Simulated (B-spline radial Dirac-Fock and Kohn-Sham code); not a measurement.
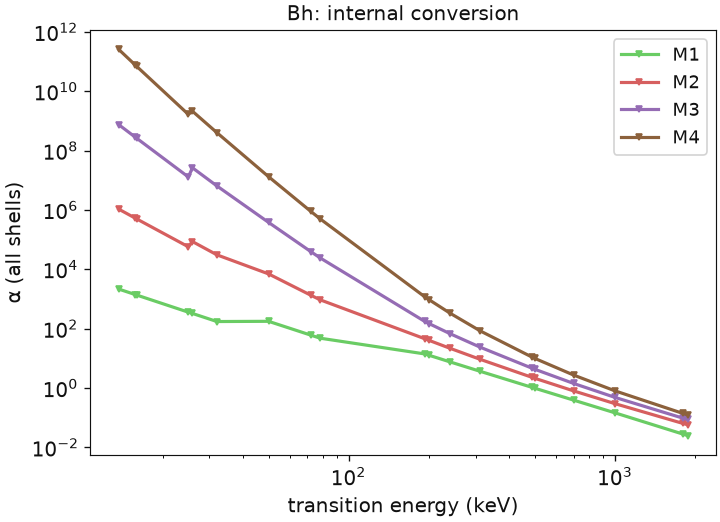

Total internal conversion coefficients against transition energy, at the marked points and joined by straight lines (also across edges). The total sums all shells and leaves out internal pair formation. The figure is for bohrium (Z = 107). Computed with a B-spline radial atomic code: a Dirac–Hartree–Slater potential of the neutral atom, no hole, surface-current nucleus.

> How do the multipoles rank at 240 keV?

M4 (331), M3 (67.3), M2 (21.7), M1 (7.54).

> Above what energy does an M1 transition emit more photons than conversion electrons?

Between 489 and 500 keV, where α drops through 1.
